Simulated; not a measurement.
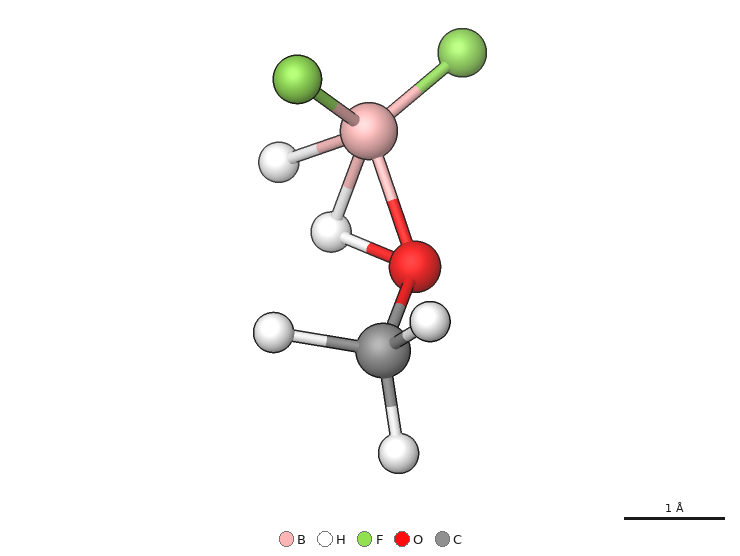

The picture shows the input geometry.

Input:

```yaml
crystal:
  periodic: [false, false, false]
  atoms:
    - {symbol: B, position_ang: [-0.701556, 0.045744, -0.950944]}
    - {symbol: H, position_ang: [0.366553, -0.191802, -1.842270]}
    - {symbol: F, position_ang: [-1.458628, 0.998023, -1.591186]}
    - {symbol: F, position_ang: [-1.287234, -1.178108, -0.628548]}
    - {symbol: H, position_ang: [0.587951, 0.253963, -1.058806]}
    - {symbol: O, position_ang: [0.163736, 0.654594, 0.038736]}
    - {symbol: C, position_ang: [0.511985, 0.030258, 1.249440]}
    - {symbol: H, position_ang: [-0.306565, -0.042111, 1.926549]}
    - {symbol: H, position_ang: [1.378872, 0.466159, 1.704995]}
    - {symbol: H, position_ang: [0.683190, -1.102326, 1.060758]}
basis:
  gaussian: {orbitals: def2-SVP}
hamiltonian: {xc: {name: CAM-B3LYP}, dispersion: d4}
saddle:
  f_tol: 0.05
  max_steps: 40
  mode_guess:
    - [-0.0121, 0.1345, 0.4181]
    - [0.2425, 0.0570, 0.0697]
    - [0.0974, -0.0280, -0.0550]
    - [0.0475, 0.0239, -0.0557]
    - [-0.0944, -0.2321, -0.7380]
    - [-0.2224, 0.0647, 0.2071]
    - [-0.0490, 0.0125, 0.0472]
    - [-0.0004, -0.0427, 0.0993]
    - [-0.0116, -0.0007, 0.0044]
    - [0.0025, 0.0108, 0.0028]
```

It was started with:

```sh
dft run in.yaml --threads 4 --pin off --events-out ev --progress --plain --max-ram 9574MiB
```

Output (its end):

```
mean field -9267.45664446 eV, -340.5727499762 hartree, gradient 1.6e-6 eV, S^2 0.000000; 0 other end points of the search recorded, 0 dependent functions left out
the calculation of the forces begins
reference -9267.45675339 eV, -340.5727539791 hartree; 21, 21 occupied and 74, 74 virtual orbitals, 1019 factors
1019 factors; integrals over basis functions are off by at most 9.2e-4 eV
287 factors; integrals over basis functions are off by at most 5.4e-7 eV
mean field -9267.45906635 eV, -340.5728389789 hartree, gradient 8.7e-6 eV, S^2 0.000000; 1 other end points of the search recorded, 0 dependent functions left out
the calculation of the forces begins
reference -9267.45917532 eV, -340.5728429835 hartree; 21, 21 occupied and 74, 74 virtual orbitals, 1019 factors
saddle step  17: F+E_penalty+E_count = -9267.57472066 eV  max|allowed force component| = 2.168e-3 eV/Å  curvature = -15.3631 eV/Å² (error put at 0.0124; -15.3751 at half of saddle.amplitude)  mode residual = 2.36e-1 eV/Å²  Δτ_max = 0.0023 Å  (1 rotations, 48 force calls, 739 SCF iters)  order check (unasked): unresolved, curvature across the mode = +0.0493 eV/Å² (40 force calls)  cluster: 3 rotations left out, max|force component along them| = 8.487e-8 eV/Å
saddle search: converged; its order check could not tell the order of the point: after 35 rotations it read +0.049 eV/Å² across the mode with a residual of 5.79e-2 eV/Å², and holds the second-lowest curvature to +0.049 eV/Å² at the most. That shows no second curvature under the negative of saddle.curvature_tol, and does not show that there is none
Total energy: -9267.57482963 eV, -340.5770932012 hartree
Atom 0 at    -0.719647     0.047773    -0.993731 Å, force     0.000587    -0.000804     0.002069 eV/Å
Atom 1 at     0.313543    -0.132186    -1.934627 Å, force    -0.000474     0.002161    -0.001750 eV/Å
Atom 2 at    -1.588357     0.938721    -1.476655 Å, force     0.000487    -0.000280     0.000067 eV/Å
Atom 3 at    -1.191152    -1.158591    -0.638622 Å, force    -0.000001    -0.001257    -0.000301 eV/Å
Atom 4 at     0.743019     0.235269    -1.052296 Å, force     0.001485    -0.001468     0.001519 eV/Å
Atom 5 at     0.253474     0.630578     0.016173 Å, force    -0.001490     0.001279     0.000397 eV/Å
Atom 6 at     0.487229    -0.035415     1.251751 Å, force     0.000831     0.000660    -0.000410 eV/Å
Atom 7 at    -0.381443     0.105169     1.909372 Å, force    -0.000587    -0.000243    -0.000770 eV/Å
Atom 8 at     1.370220     0.416510     1.721070 Å, force     0.001332     0.000031    -0.001615 eV/Å
Atom 9 at     0.651418    -1.113434     1.106289 Å, force    -0.002169    -0.000079     0.000794 eV/Å
Dipole moment:     0.547123    -0.106083     0.386270 e Å
```

The run converged.

The run behind this (10 atoms in its input) needed 4 min on 4 threads of Intel Xeon at 2.5 GHz. The host was shared with other jobs. The program was a development build.
